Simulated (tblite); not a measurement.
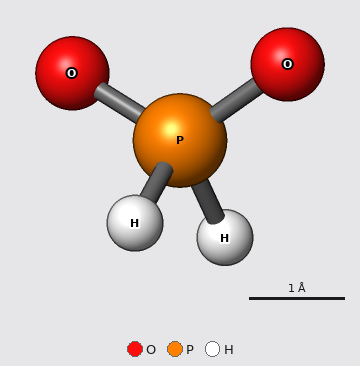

Fig. 1: The structure as given in the input (ball-and-stick view, seen at a tilt). Bond lengths as drawn: H–P 1.41 Å and O–P 1.48 Å.

# Energy and gradient calculation of PH2O2 (charge −1)

PH2O2, charge −1, SMILES O=[PH2][O-], computed with GFN1-xTB, U-SCC (tblite 0.8.0).

The geometry comes from this level: GFN2-xTB.

## Input (calc.py)
```python
"""GFN1-xTB energy and gradient"""
import json
import numpy as np
from tblite.interface import Calculator

symbols = ["O", "P", "O", "H", "H"]
numbers = np.array([8, 15, 8, 1, 1])
positions = np.array([
    [-0.569750, 0.418060, 1.344900],
    [0.023990, -0.029410, 0.067110],
    [1.087130, -1.056140, 0.105400],
    [-0.993470, -0.417790, -0.831230],
    [0.452100, 1.085290, -0.686190],
]) / 0.52917721

tb = Calculator("GFN1-xTB", numbers, positions, charge=-1, uhf=0)
tb.set("verbosity", 0)
tb.set("accuracy", 0.1)
tb.add("spin-polarization", 1.0)
result = tb.singlepoint()

print(f"Energy: {result.get('energy') * 2625.4996:.8f} kJ/mol")
eps = np.atleast_2d(result.get("orbital-energies")) * 27.211386
occ = np.atleast_2d(result.get("orbital-occupations"))
filled = occ.sum(axis=0) if eps.shape[0] == 1 else occ[0]
homo = np.nonzero(filled > 0.5)[0].max()
print(f"HOMO {eps[0, homo]:.4f} eV")
if homo + 1 < eps.shape[1]:
    print(f"LUMO {eps[0, homo + 1]:.4f} eV, gap {eps[0, homo + 1] - eps[0, homo]:.4f} eV")
mu = result.get("dipole") * 2.541746
print(f"Dipole moment: {np.linalg.norm(mu):.4f} D, components " + " ".join(f"{c:.4f}" for c in mu))
q = result.get("charges")
g = result.get("gradient")
print("atom     charge      dE/dx        dE/dy        dE/dz   (Eh/bohr)")
for i, s in enumerate(symbols):
    print(f"{s:<2}{i + 1:<3} {q[i]:9.4f} {g[i, 0]:12.7f} {g[i, 1]:12.7f} {g[i, 2]:12.7f}")
print(f"gradient norm {np.linalg.norm(g):.6f} Eh/bohr")
out = {k: np.asarray(result.get(k)).tolist() for k in ("energy", "gradient", "charges", "dipole", "orbital-energies", "orbital-occupations")}
out.update(symbols=symbols, positions=(positions * 0.529177210903).tolist())
json.dump(out, open("results.json", "w"))
```

Run on 1 thread of Arm Neoverse V1, 24 GiB of memory available, shared host.

Launched with:
```bash
python calc.py
```

## Log
```
Energy: -35440.20139531 kJ/mol
HOMO -5.9155 eV
LUMO 3.1227 eV, gap 9.0382 eV
Dipole moment: 4.9414 D, components -1.5337 1.8928 -4.2991
atom     charge      dE/dx        dE/dy        dE/dz   (Eh/bohr)
O 1     -0.5865    0.0145813   -0.0119597   -0.0216688
P 2      0.3432    0.0093725   -0.0115213    0.0264923
O 3     -0.5865   -0.0205580    0.0192841    0.0047019
H 4     -0.0851    0.0006476    0.0045144   -0.0045120
H 5     -0.0851   -0.0040434   -0.0003175   -0.0050135
gradient norm 0.051449 Eh/bohr
```

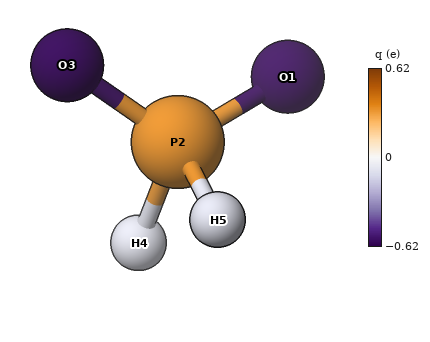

Fig. 2: Mulliken charges, as the colour of each atom (ball-and-stick view, seen at a tilt; atoms are numbered from 1 in the order of the input). By element: O −0.59, P +0.34 and H −0.09 e.

## Results in brief

| quantity | value |
| --- | --- |
| outcome | converged |
| total energy | −13.498460 hartree |
| basis functions | 21 |
| largest force | 1.562 eV/Å |
| HOMO | −5.92 eV |
| LUMO | 3.12 eV |
| peak memory | 0.069 GiB |

Cost: the tblite run behind this (5 atoms in its input) took 0.16 s of wall time on one thread of Arm Neoverse V1. The machine was shared with other jobs, which can slow a run.
